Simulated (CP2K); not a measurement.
**AM1 run of GeH2Br (SMILES [GeH2][Br])**

What is the vertical ionisation energy of GeH2Br at AM1? 

The results are computed with CP2K 2026.2.

2 further runs of the same task are left out: 1 that didn't finish, 1 set aside as unsound or not needed.

## (1) Starting point

GeH2Br has 4 atoms, charge 0, and is taken as a doublet. As SMILES, `[GeH2][Br]`. Geometry: relaxed at PBE0-D4/def2-TZVP.

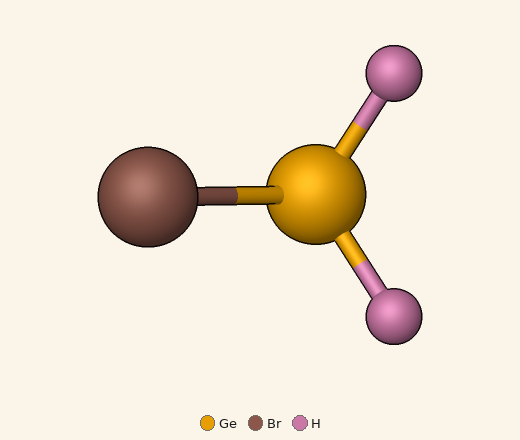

The structure, seen from a chosen angle (germanium amber, bromine brown, hydrogen pink).

## (2) Energy and gradient at AM1

The input, mol.inp:

```
&GLOBAL
   PROJECT_NAME mol
   RUN_TYPE ENERGY_FORCE
   PRINT_LEVEL MEDIUM
&END

&FORCE_EVAL
   METHOD QUICKSTEP
   &DFT
      MULTIPLICITY 2
      UKS T
      &QS
         METHOD AM1
         EPS_DEFAULT 1.0E-10
         &SE
            &COULOMB
               CUTOFF [angstrom] 50
               RC_RANGE [angstrom] 0
            &END
            &EXCHANGE
               CUTOFF [angstrom] 50
               RC_RANGE [angstrom] 0
            &END
         &END
      &END
      &POISSON
         PERIODIC NONE
         POISSON_SOLVER ANALYTIC
      &END
      &SCF
         SCF_GUESS ATOMIC
         EPS_SCF 1.0E-07
         MAX_SCF 50
         &OT
            MINIMIZER DIIS
            PRECONDITIONER FULL_ALL
         &END
         &OUTER_SCF
            EPS_SCF 1.0E-07
            MAX_SCF 10
         &END
      &END
      &PRINT
         &MOMENTS
            PERIODIC F
            REFERENCE COM
            MAX_MOMENT 1
         &END
         &MO_CUBES
            NLUMO 1
            NHOMO -1
            WRITE_CUBE F
         &END
         &HIRSHFELD OFF
         &END
      &END
   &END
   &SUBSYS
      &CELL
         ABC 18.5 17.1 19.1
         PERIODIC NONE
      &END
      &COORD
         Ge     0.070100    -0.433600    -0.287800
         Br     1.030500     0.294100     1.680700
         H     -1.452500    -0.535300    -0.040300
         H      0.407400     0.614600    -1.372800
      &END
      &TOPOLOGY
         &CENTER_COORDINATES
         &END
      &END
   &END
   &PRINT
      &FORCES ON
      &END
   &END
&END
```

Started as:

```
$ OMP_NUM_THREADS=1 cp2k.psmp mol.inp > mol.out
```

What it wrote:

```text
CP2K| version string:                                       CP2K version 2026.2
[...]
 GLOBAL| Method name                                                        CP2K
[...]
 GLOBAL| Run type                                                   ENERGY_FORCE
[...]
                             - Atoms:                                          4
[...]
                             - Spherical basis functions:                     10
[...]
 Number of electrons:                                                          7
[...]
     1 OT DIIS     0.15E+00    0.0     0.14296611       -15.8920302431 -1.59E+01
[...]
     5 OT DIIS     0.15E+00    0.0     0.00000006       -17.0141515741 -2.54E-12
  *** SCF run converged in     5 steps ***
  Core-core repulsion energy [eV]:                            284.21263704287310
  Core Hamiltonian energy [eV]:                              -751.59212452299778
  Two-electron integral energy [eV]:                            8.80175600782005
  Electronic energy [eV]:                                    -747.19124651908783
  Total energy [eV]:                                         -462.97860947621473
  Atomic reference energy [eV]:                               463.37489983756285
  Heat of formation [kcal/mol]:                                 9.13867355724472
[...]
 SE_DIPOLE| Moment [Debye]          0.99640388       0.50361997       1.82530530
 SE_DIPOLE| Derivative [a.u.]       0.00000000       0.00000000       0.00000000
 *** WARNING in qs_scf_post_se.F:140 :: Printing of MO cube files not ***
 *** implemented for Semi-Empirical method.                           ***
 ENERGY| Total FORCE_EVAL ( QS ) energy [hartree]            -17.014151574091084
 FORCES| Atomic forces [hartree/bohr]
 FORCES|   Atom     x               y               z               |f|
 FORCES|      1  4.67310470E-03  1.71165355E-02  2.13201378E-02   2.77373750E-02
 FORCES|      2 -5.16490588E-03 -8.80718196E-03 -1.48096706E-02   1.79880252E-02
 FORCES|      3 -1.58460491E-03 -5.29077061E-03 -1.93933598E-03   5.85356732E-03
 FORCES|      4  2.07640609E-03 -3.01858295E-03 -4.57113117E-03   5.85820327E-03
 FORCES| Sum    -6.24500451E-17  5.55111512E-17  1.04083409E-16
 FORCES| Total atomic force                                       1.33472289E-16
[...]
```

Run time: 1.5 s. Hardware: 1 thread of Arm Neoverse N1, shared host; peak memory 0.14 GiB.

## (3) The singlet cation

The input, gas.inp:

```
&GLOBAL
  PROJECT gas
  RUN_TYPE ENERGY_FORCE
  PRINT_LEVEL MEDIUM
&END

&FORCE_EVAL
  METHOD QUICKSTEP
  &DFT
    CHARGE 1
    &QS
      METHOD AM1
      EPS_DEFAULT 1.0E-10
      &SE
        &COULOMB
          CUTOFF [angstrom] 50
          RC_RANGE [angstrom] 0
        &END
        &EXCHANGE
          CUTOFF [angstrom] 50
          RC_RANGE [angstrom] 0
        &END
      &END
    &END
    &POISSON
      PERIODIC NONE
      POISSON_SOLVER ANALYTIC
    &END
    # SCF settings
    &SCF
      SCF_GUESS ATOMIC
      EPS_SCF 1.0E-07
      MAX_SCF 100
      &DIAGONALIZATION
        ALGORITHM STANDARD
      &END
      &MIXING
        METHOD DIRECT_P_MIXING
        ALPHA 0.4
      &END
    &END
    # extra output
    &PRINT
      &MOMENTS
        PERIODIC F
        REFERENCE COM
        MAX_MOMENT 1
      &END
      &MO ON
        ENERGIES T
        OCCUPATION_NUMBERS T
        NDIGITS 6
        &EACH
          QS_SCF 0
        &END
        ADD_LAST NUMERIC
      &END
      &HIRSHFELD OFF
      &END
    &END
  &END
  # structure
  &SUBSYS
    &CELL
      ABC 18.5 17.1 19.1
      PERIODIC NONE
    &END
    &COORD
      Ge     0.070100    -0.433600    -0.287800
      Br     1.030500     0.294100     1.680700
      H     -1.452500    -0.535300    -0.040300
      H      0.407400     0.614600    -1.372800
    &END
    &TOPOLOGY
      &CENTER_COORDINATES
      &END
    &END
  &END
  # extra output
  &PRINT
    &FORCES ON
    &END
  &END
&END
```

Started as:

```
$ OMP_NUM_THREADS=1 cp2k.psmp -i gas.inp -o gas.out
```

What it wrote:

```text
CP2K| version string:                                       CP2K version 2026.2
[...]
 GLOBAL| Method name                                                        CP2K
[...]
 GLOBAL| Run type                                                   ENERGY_FORCE
[...]
                             - Atoms:                                          4
[...]
                             - Spherical basis functions:                     10
[...]
 Number of electrons:                                                         12
[...]
     1 P_Mix/Diag. 0.40E+00    0.0     0.70414009       -15.1866249339 -1.52E+01
[...]
    27 DIIS/Diag.  0.71E-07    0.0     0.00000008       -16.6668454679 -3.55E-14
  *** SCF run converged in    27 steps ***
  Core-core repulsion energy [eV]:                            284.21263704287310
  Core Hamiltonian energy [eV]:                              -716.37739246822650
  Two-electron integral energy [eV]:                          -42.72634855974201
  Electronic energy [eV]:                                    -737.74056674809754
  Total energy [eV]:                                         -453.52792970522438
  Atomic reference energy [eV]:                               463.37489983756285
  Heat of formation [kcal/mol]:                               227.07654372730482
[...]
 SE_DIPOLE| Moment [Debye]          2.07443818       2.99217535       5.47747535
 SE_DIPOLE| Derivative [a.u.]       0.00000000       0.00000000       0.00000000
 ENERGY| Total FORCE_EVAL ( QS ) energy [hartree]            -16.666845467910747
 FORCES| Atomic forces [hartree/bohr]
 FORCES|   Atom     x               y               z               |f|
 FORCES|      1  2.30554625E-03  3.03704440E-02  2.94507119E-02   4.23677217E-02
 FORCES|      2 -4.53460994E-03 -1.30395021E-02 -1.75824554E-02   2.23547319E-02
 FORCES|      3 -4.78181547E-03 -1.23147130E-02 -1.70582454E-03   1.33202010E-02
 FORCES|      4  7.01087916E-03 -5.01622882E-03 -1.01624320E-02   1.33262899E-02
 FORCES| Sum    -7.97972799E-17  1.38777878E-17 -1.59594560E-16
 FORCES| Total atomic force                                       1.78971010E-16
[...]
```

Run time: 0.42 s. Hardware: 1 thread of Arm Neoverse N1, shared host; peak memory 0.13 GiB.

## (4) Outcome

Level: AM1.

```
                                                 quantity           value
                             doublet GeH2Br: total energy    -17.01415 Eh
                            doublet GeH2Br: dipole moment          2.14 D
doublet GeH2Br: heat of formation at this unrelaxed shape    9.1 kcal/mol
                 doublet GeH2Br: largest force on an atom      1.426 eV/Å
                             singlet cation: total energy    -16.66685 Eh
                              singlet cation: HOMO energy       -16.59 eV
singlet cation: heat of formation at this unrelaxed shape  227.1 kcal/mol
                 singlet cation: largest force on an atom      2.179 eV/Å
       vertical ionisation energy (to the singlet cation)        9.451 eV
```

**Reading.** Removing an electron at fixed nuclei costs 9.45 eV (218 kcal/mol). The largest force (doublet GeH2Br) is 1.43 eV/Å: the shape isn't a stationary point for this species at this level. Only the singlet of the ionised species was computed; a triplet could lie lower.
